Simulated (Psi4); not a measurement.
# Run report: SbH₃ (charge +1), single-point calculation (part 1 of 2)

The run: single-point calculation of SbH₃, charge +1, multiplicity 2. Method and program: MP3/def2-TZVPP, UHF, core potentials def2 (Psi4 1.11).

The geometry is that of the parent species in another charge or spin state. The geometry comes from this level: PBE0-D4/def2-TZVP.

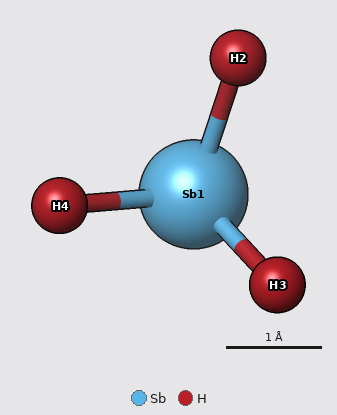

Fig. 1: The structure (ball-and-stick view, seen at a tilt; atoms are numbered from 1 in the order of the input). Sticks mark near contacts. Bond lengths as drawn: H–Sb 1.71 Å.

### The input (calc.inp)
```
memory 2200 MB

molecule mol {
  1 2
  Sb     0.456300    -0.309800    -0.464500
  H      0.843900     0.072200     1.153900
  H     -1.039100    -0.984400     0.008900
  H     -0.261000     1.221900    -0.698300
  units angstrom
  symmetry c1
}

set globals {
  basis           def2-TZVPP
  reference       uhf
  puream          true
  e_convergence   1e-09
  d_convergence   1e-08
  scf_type        pk
  num_frozen_docc 4
  maxiter         100
  mp_type         conv
}

e, wfn = energy("mp3", return_wfn=True)
print_variables()
```

Hardware: 1 thread of AMD EPYC (Zen 3), 192 GiB of memory available, shared host.

Command:
```bash
psi4 -i calc.inp -o calc.out -n 1
```

### Output
```
Psi4 1.11 release

   => Loading Basis Set <=

    Name: DEF2-TZVPP
    Role: ORBITAL
    Keyword: BASIS

    !!!  WARNING: ECP capability is in beta. Please check occupations closely.  !!!

         ---------------------------------------------------------
                                   SCF
                              UHF Reference
                        1 Threads,   2098 MiB Core
         ---------------------------------------------------------

  ==> Geometry <==

    Molecular point group: c1
    Full point group: C1

    Geometry (in Angstrom), charge = 1, multiplicity = 2:

       Center              X                  Y                   Z               Mass
    ------------   -----------------  -----------------  -----------------  -----------------
         SB           0.014842425017    -0.010076844468    -0.015109980649   120.903812000000
         H            0.402442425017     0.371923155532     1.603290019351     1.007825032230
         H           -1.480557574983    -0.684676844468     0.458290019351     1.007825032230
         H           -0.702457574983     1.521623155532    -0.248909980649     1.007825032230

  Running in c1 symmetry.

  Rotational constants: A =      2.93877  B =      2.93871  C =      2.80028 [cm^-1]
  Rotational constants: A =  88102.14835  B =  88100.20585  C =  83950.32650 [MHz]
  Nuclear repulsion =   22.034308890304267

  Charge       = 1
  Multiplicity = 2
  Electrons    = 25
  Nalpha       = 13
  Nbeta        = 12

  ==> Algorithm <==

  SCF Algorithm Type is PK.
  DIIS enabled.
  MOM disabled.
  Fractional occupation disabled.
  Guess Type is SAD.
  Energy threshold   = 1.00e-09
  Density threshold  = 1.00e-08
  Integral threshold = 1.00e-12

  ==> Primary Basis <==

  Basis Set: DEF2-TZVPP
    Blend: DEF2-TZVPP
    Number of shells: 34
    Number of basis functions: 92
    Number of Cartesian functions: 104
    Spherical Harmonics?: true
    Max angular momentum: 3

  Core potential: DEF2-TZVPP
    Number of shells: 4
    Number of ECP primitives: 18
    Number of ECP core electrons: 28
    Max angular momentum: 3

  ==> Integral Setup <==

  Using in-core PK algorithm.
   Calculation information:
      Number of atoms:                   4
      Number of AO shells:              34
      Number of primitives:             53
      Number of atomic orbitals:       104
      Number of basis functions:        92

      Integral cutoff                 1.00e-12
      Number of threads:                 1

  Performing in-core PK
  Using 18305562 doubles for integral storage.
  We computed 177310 shell quartets total.
  Whereas there are 177310 unique shell quartets.

  ==> DiskJK: Disk-Based J/K Matrices <==

    J tasked:                  Yes
    K tasked:                  Yes
    wK tasked:                  No
    Memory [MiB]:             1573
    Schwarz Cutoff:          1E-12

  Minimum eigenvalue in the overlap matrix is 5.9700606400E-03.
  Reciprocal condition number of the overlap matrix is 1.2290378481E-03.
    Using symmetric orthogonalization.

  ==> Pre-Iterations <==

  SCF Guess: Superposition of Atomic Densities via on-the-fly atomic UHF (no occupation information).

   -------------------------
    Irrep   Nso     Nmo
   -------------------------
     A         92      92
   -------------------------
    Total      92      92
   -------------------------

  ==> Iterations <==

                        Total Energy        Delta E     RMS |[F,P]|

   @UHF iter SAD:  -238.94600680330436   -2.38946e+02   0.00000e+00
   @UHF iter   1:  -240.60111223943886   -1.65511e+00   4.15688e-03 DIIS/ADIIS
   @UHF iter   2:  -240.64307659499326   -4.19644e-02   1.85321e-03 DIIS/ADIIS
   @UHF iter   3:  -240.64982908183231   -6.75249e-03   1.93705e-04 DIIS/ADIIS
   @UHF iter   4:  -240.65030779011730   -4.78708e-04   5.78927e-05 DIIS
   @UHF iter   5:  -240.65037097247600   -6.31824e-05   2.85490e-05 DIIS
   @UHF iter   6:  -240.65039382708221   -2.28546e-05   1.94710e-05 DIIS
   @UHF iter   7:  -240.65040708983014   -1.32627e-05   1.11375e-05 DIIS
   @UHF iter   8:  -240.65041339878164   -6.30895e-06   2.15598e-06 DIIS
   @UHF iter   9:  -240.65041350910479   -1.10323e-07   5.15119e-07 DIIS
   @UHF iter  10:  -240.65041351385389   -4.74910e-09   1.81237e-07 DIIS
   @UHF iter  11:  -240.65041351468994   -8.36053e-10   8.07932e-08 DIIS
   @UHF iter  12:  -240.65041351487983   -1.89885e-10   5.02096e-08 DIIS
   @UHF iter  13:  -240.65041351497462   -9.47864e-11   3.33396e-08 DIIS
   @UHF iter  14:  -240.65041351503442   -5.97993e-11   1.72707e-08 DIIS
   @UHF iter  15:  -240.65041351505252   -1.81046e-11   7.91140e-09 DIIS
  Energy and wave function converged.

  ==> Post-Iterations <==

   @Spin Contamination Metric:   7.461335180E-03
   @S^2 Expected:                7.500000000E-01
   @S^2 Observed:                7.574613352E-01
   @S   Expected:                5.000000000E-01
   @S   Observed:                5.000000000E-01

    Orbital Energies [Eh]
    ---------------------

    Alpha Occupied:

       1A     -6.823521     2A     -4.896539     3A     -4.889072
       4A     -4.889071     5A     -1.923791     6A     -1.923791
       7A     -1.921789     8A     -1.916353     9A     -1.916353
      10A     -1.038431    11A     -0.724039    12A     -0.724028
      13A     -0.682852

    Alpha Virtual:

      14A     -0.140597    15A     -0.140591    16A     -0.071709
      17A     -0.000292    18A      0.008960    19A      0.008961
      20A      0.047101    21A      0.060923    22A      0.060923
      23A      0.188894    24A      0.188894    25A      0.209561
      26A      0.308766    27A      0.308776    28A      0.336001
      29A      0.529104    30A      0.540282    31A      0.540288
      32A      0.645625    33A      0.645631    34A      0.655258
      35A      0.693206    36A      0.828211    37A      0.828218
      38A      0.830340    39A      0.941184    40A      0.960616
      41A      0.960628    42A      0.990196    43A      0.990201
      44A      1.047830    45A      1.074441    46A      1.074453
      47A      1.171964    48A      1.188623    49A      1.188624
      50A      1.300618    51A      1.702074    52A      1.702090
      53A      2.345210    54A      2.411077    55A      2.418969
      56A      2.432863    57A      2.432872    58A      2.499276
      59A      2.499284    60A      2.651874    61A      2.651888
      62A      2.654457    63A      3.188844    64A      3.198079
      65A      3.198085    66A      3.239505    67A      3.239511
      68A      3.377069    69A      3.410349    70A      3.426990
      71A      3.427006    72A      3.495539    73A      3.551189
      74A      3.575782    75A      3.575793    76A      3.816036
      77A      3.857159    78A      3.857168    79A      3.918424
      80A      3.918445    81A      3.963478    82A      4.077054
      83A      4.077066    84A      4.133757    85A      4.566755
      86A      4.566785    87A      4.694330    88A     39.625635
      89A     39.711836    90A     39.711868    91A     40.705336
      92A    113.185005

    Beta Occupied:

       1A     -6.817340     2A     -4.888705     3A     -4.888705
       4A     -4.884427     5A     -1.918598     6A     -1.918598
       7A     -1.914034     8A     -1.914034     9A     -1.913608
      10A     -0.980651    11A     -0.697180    12A     -0.697170

    Beta Virtual:

      13A     -0.302884    14A     -0.106026    15A     -0.106019
      16A     -0.061874    17A      0.014615    18A      0.014616
      19A      0.023750    20A      0.074481    21A      0.074482
      22A      0.088754    23A      0.203438    24A      0.203439
      25A      0.235262    26A      0.326484    27A      0.326494
      28A      0.347146    29A      0.533385    30A      0.563472
      31A      0.563478    32A      0.651824    33A      0.651830
      34A      0.689168    35A      0.713204    36A      0.837013
      37A      0.837020    38A      0.850532    39A      0.949202
      40A      0.976405    41A      0.976419    42A      1.019414
      43A      1.019418    44A      1.062094    45A      1.092638
      46A      1.092651    47A      1.196450    48A      1.196452
      49A      1.200816    50A      1.312494    51A      1.710607
      52A      1.710623    53A      2.350854    54A      2.416078
      55A      2.420776    56A      2.440165    57A      2.440174
      58A      2.505450    59A      2.505458    60A      2.663018
      61A      2.663033    62A      2.665709    63A      3.196233
      64A      3.204013    65A      3.204020    66A      3.246430
      67A      3.246435    68A      3.383033    69A      3.415420
      70A      3.432213    71A      3.432229    72A      3.502974
      73A      3.560069    74A      3.584609    75A      3.584620
      76A      3.824294    77A      3.865609    78A      3.865618
      79A      3.926824    80A      3.926846    81A      3.972887
      82A      4.083236    83A      4.083248    84A      4.141897
      85A      4.571604    86A      4.571635    87A      4.702954
      88A     39.629357    89A     39.712374    90A     39.712406
      91A     40.709113    92A    113.185198

    Final Occupation by Irrep:
              A
    DOCC [    12 ]
    SOCC [     1 ]
    NA   [    13 ]
    NB   [    12 ]

  @UHF Final Energy:  -240.65041351505252

   => Energetics <=

    Nuclear Repulsion Energy =             22.0343088903042670
    One-Electron Energy =                -457.6667645534305393
    Two-Electron Energy =                 194.9820421480737593
    Total Energy =                       -240.6504135150525201

  UHF NO Occupations:
  HONO-2 :   11  A 1.9992765
  HONO-1 :   12  A 1.9979222
  HONO-0 :   13  A 1.0000000
  LUNO+0 :   14  A 0.0020778
  LUNO+1 :   15  A 0.0007235
  LUNO+2 :   16  A 0.0007234
  LUNO+3 :   17  A 0.0000881

Computation Completed

Properties will be evaluated at   0.000000,   0.000000,   0.000000 [a0]

Properties computed using the SCF density matrix

 Multipole Moments:

 ------------------------------------------------------------------------------------
     Multipole            Electronic (a.u.)      Nuclear  (a.u.)        Total (a.u.)
 ------------------------------------------------------------------------------------

 L = 1.  Multiply by 2.5417464519 to convert [e a0] to [Debye]
 Dipole X            :          2.7791097           -2.7196881            0.0594216
 Dipole Y            :         -1.8867877            1.8464553           -0.0403325
 Dipole Z            :         -2.8292181            2.7687143           -0.0605038
 Magnitude           :                                                    0.0939061

 ------------------------------------------------------------------------------------

	total time  =          3 seconds =       0.05 minutes
 MINTS: Wrapper to libmints.

   Calculation information:
      Number of threads:                 1
      Number of atoms:                   4
      Number of AO shells:              34
      Number of SO shells:              34
      Number of primitives:             53
      Number of atomic orbitals:       104
      Number of basis functions:        92

      Number of irreps:                  1
      Integral cutoff                 1.00e-12
      Number of functions per irrep: [  92 ]

 OEINTS: Overlap, kinetic, potential, dipole, and quadrupole integrals
         stored in file 35.

      Computing two-electron integrals...done
      Computed 8408656 non-zero two-electron integrals.
        Stored in file 33.
```

The Psi4 run behind this (4 atoms in its input) took 26 s of wall time on one thread of AMD EPYC 7R43 (Zen 3). The machine was shared, so the time is rough.
